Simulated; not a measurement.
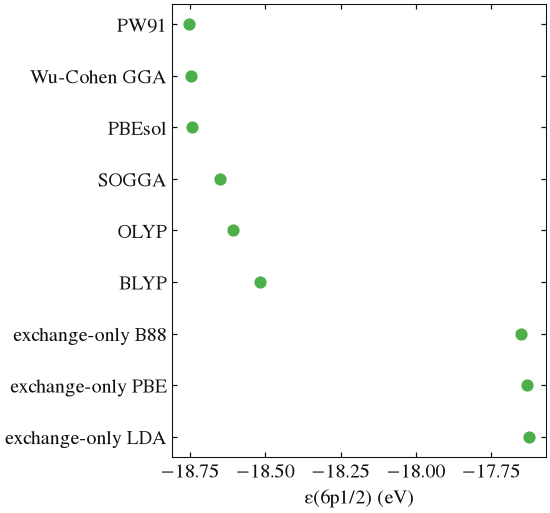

System: Rn⁺ (Z = 86, 85 electrons), configuration [Xe] 4f14 5d10 6s2 6p5 (6p1/2: 2, 6p3/2: 3). All runs are Dirac and spherical, computed with the in-house radial solver. The plot shows the eigenvalue (eV) of the 6p1/2 orbital by 9 methods.

Rank the methods.

Answer. The deepest is PW91 (−18.75) and the shallowest exchange-only LDA (−17.62), a spread of 1.13 eV. In order (eV): PW91 (−18.75), Wu-Cohen GGA (−18.75), PBEsol (−18.74), SOGGA (−18.65), OLYP (−18.61), BLYP (−18.52), exchange-only B88 (−17.65), exchange-only PBE (−17.63), exchange-only LDA (−17.62).

Cost: 9 timed runs behind this took 0.12 to 0.13 s of wall time each (median 0.13 s), on one thread (processor not recorded).
